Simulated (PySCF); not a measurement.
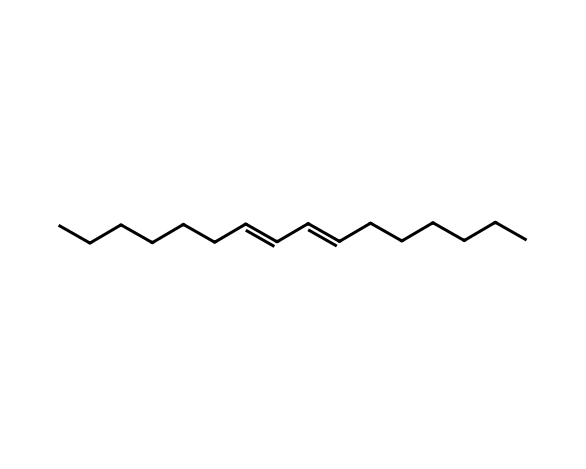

Computed geometry: GFN2-xTB optimisation. No frequency run is at hand to confirm it as a minimum. Properties computed with BHandHLYP/def2-SVP, gas phase (PySCF 2.14.0). Excitations: vertical, Tamm–Dancoff approximation.

Predict the main results.

The species is C16H30 (`CCCCCC/C=C/C=C/CCCCCC`).
- dipole moment: 0.11 D
- HOMO energy (Kohn–Sham orbital): −6.90 eV
- LUMO energy (Kohn–Sham orbital): 0.82 eV
- HOMO–LUMO gap: 7.72 eV
- mean static polarisability: 186.3 bohr³
- lowest vertical singlet excitation: 6.21 eV
- its oscillator strength: 1.758

The PySCF run behind this (46 atoms in its input) needed 55 s of wall time on one thread of Arm Neoverse V2, with a peak memory of 0.64 GiB. The host was shared with other jobs, which can slow a run.
